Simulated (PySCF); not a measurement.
## Electronic structure of C5H9O2Si (doublet) in real space

Input

```
{"job": {"kind": "epr", "basis": "pcH-1"}, "charge": 0, "multiplicity": 2}
C     -0.761134     1.469484    -1.524125
C     -0.710265     0.180396    -1.237217
C     -0.235838    -0.392600     0.075966
C     -1.206024    -1.456090     0.600199
C      1.139656    -0.934701    -0.192743
O      2.119278    -0.202385     0.371337
Si     1.484055     0.958604     1.373761
O     -0.076323     0.610881     1.058085
H     -1.058297     1.820529    -2.497595
H     -0.520964     2.217507    -0.788237
H     -0.958647    -0.571437    -1.973177
H     -1.303603    -2.259240    -0.124480
H     -0.826668    -1.860000     1.535165
H     -2.179105    -1.004464     0.776271
H      1.398060    -1.477138    -1.083852
H      1.893174     2.255999     0.861171
H      1.795648     0.656685     2.759560
```

Command:

```sh
OMP_NUM_THREADS=1 python probes_run.py task.json out
```

Geometry: GFN2-xTB.

These are results of UKS B3LYP, pcH-1 on C H O Si, non-relativistic, mean-field spin-orbit, GIAO in PySCF, not measurements.

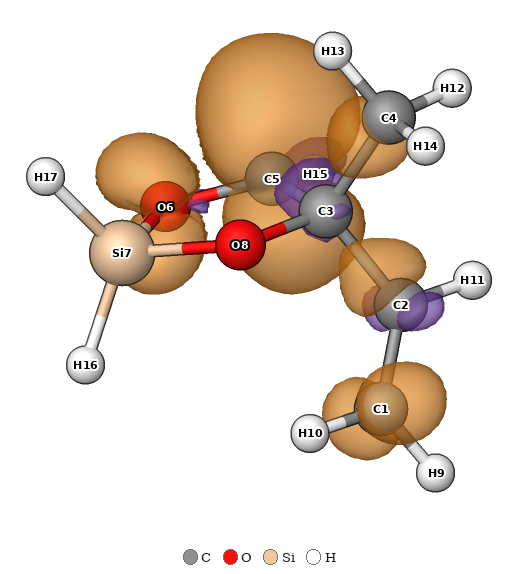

Figure 1. Isosurfaces of the spin density (α minus β) at +0.015 (orange) and −0.015 e/Å³ (purple), seen across its widest extent.

**Describe the spin distribution.**

The unpaired spin (1 electron) lies mostly on C5 (about 0.6) and O6 (about 0.2), in electrons by Hirshfeld's partition.

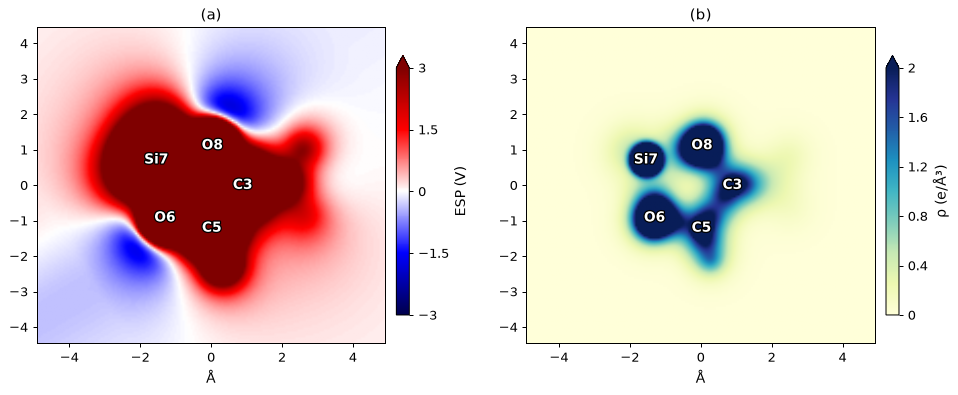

Figure 2. (a) electrostatic potential; (b) total electron density on the plane of atoms C5, O6 and Si7.

**What do the fields say about this system?**

The plane passes through C, O and Si nuclei.
C–O (1.35 Å): ρ is about 2.3 e/Å³ halfway, with its minimum of 1.9 e/Å³ about 0.5 Å from C.
Si–O (1.63 Å): the density is about 1.2 e/Å³ at the midpoint.
C–O (1.41 Å): ρ is about 2 e/Å³ halfway, with its minimum of 1.7 e/Å³ about 0.5 Å from C.
C–C (1.50 Å): ρ is about 1.8 e/Å³ halfway.
In this plane, outside the dense part of the molecule, the potential is most negative (−1.8 V) near O8.

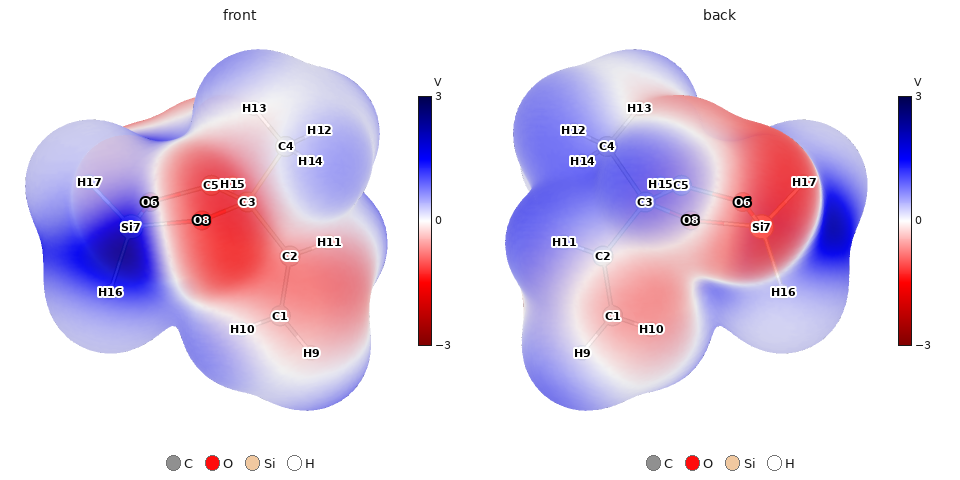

Figure 3. The electrostatic potential painted on the density surface at 0.002 e/bohr³, seen from the front and from behind; the colour scale runs from red (negative) to blue (positive).

**Describe the electrostatic potential map.**

The most negative region (about −1.3 V) lies over O6 and O8, the most positive (about +2.0 V) over Si7.

The PySCF run behind this (17 atoms in its input) took 93 s (wall time) on one thread of Arm Neoverse V2, with a peak memory of 0.96 GiB. The host was shared, so the time is rough.
